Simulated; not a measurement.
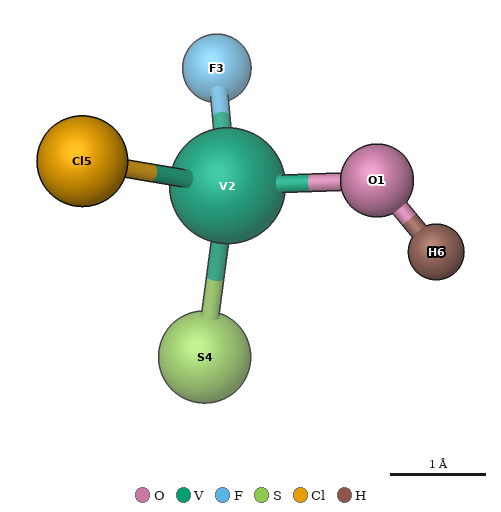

VHSOClF, before the relaxation. Style: ball-and-stick. Shown from a free direction.

The start comes from PBE-D4/def2-SVP.

All numbers below come from an electronic-structure code, RKS PBE0-D4/def2-TZVP.

Input file:
```yaml
crystal:
  periodic: [false, false, false]
  atoms:
    - {symbol: O, position_ang: [-0.450677, 0.332818, 1.275198]}
    - {symbol: V, position_ang: [0.300683, -0.006761, -0.258820]}
    - {symbol: F, position_ang: [1.948717, -0.431240, -0.005606]}
    - {symbol: S, position_ang: [-0.668953, -1.547548, -1.125589]}
    - {symbol: Cl, position_ang: [0.153305, 1.721486, -1.543472]}
    - {symbol: H, position_ang: [-1.240875, -0.132655, 1.611989]}
basis:
  gaussian: {orbitals: def2-TZVP}
hamiltonian: {xc: pbe0, dispersion: d4}
relax: {f_tol: 0.005, max_steps: 150}
```

Command:
```bash
dft run in.yaml --threads 4 --pin off --events-out ev --progress --plain --max-ram 10444MiB
```

What does the optimiser find from here?

Answer. Cl5 moves most after the best rigid fit: 0.030 Å. By element the largest moves are Cl 0.030 Å, S 0.027 Å, H 0.021 Å, O 0.014 Å, F 0.011 Å, V 0.010 Å. Some distances before and after: V2–S4 2.016 → 1.987 Å, V2–Cl5 2.158 → 2.139 Å, O1–H6 0.977 → 0.962 Å, O1–V2 1.742 → 1.732 Å. After 7 geometry steps the energy has fallen by 0.58 kcal/mol. Largest force component: 0.67 eV/Å at the start, 0.00078 eV/Å at the end.

History of the run:

```csv
step,"E − E(0), kcal/mol","largest force component, eV/Å"
0,0.00,0.6721
1,-0.47,0.4164
2,-0.57,0.0620
3,-0.57,0.0464
4,-0.58,0.0241
5,-0.58,0.0121
6,-0.58,0.0068
7,-0.58,0.0008
```

Final geometry:

```xyz
6

O    -0.4555    0.3237    1.2662
V     0.2975   -0.0158   -0.2562
F     1.9460   -0.4320   -0.0163
S    -0.6507   -1.5282   -1.1278
Cl    0.1451    1.6996   -1.5248
H    -1.2403   -0.1113    1.6126
```

A run of the PBE0-D4/def2-TZVP relaxation behind this (6 atoms in its input) took 19 s of wall time on 4 threads of Intel Xeon 6975P-C. The host was shared, so the time is rough. The program was a development build.
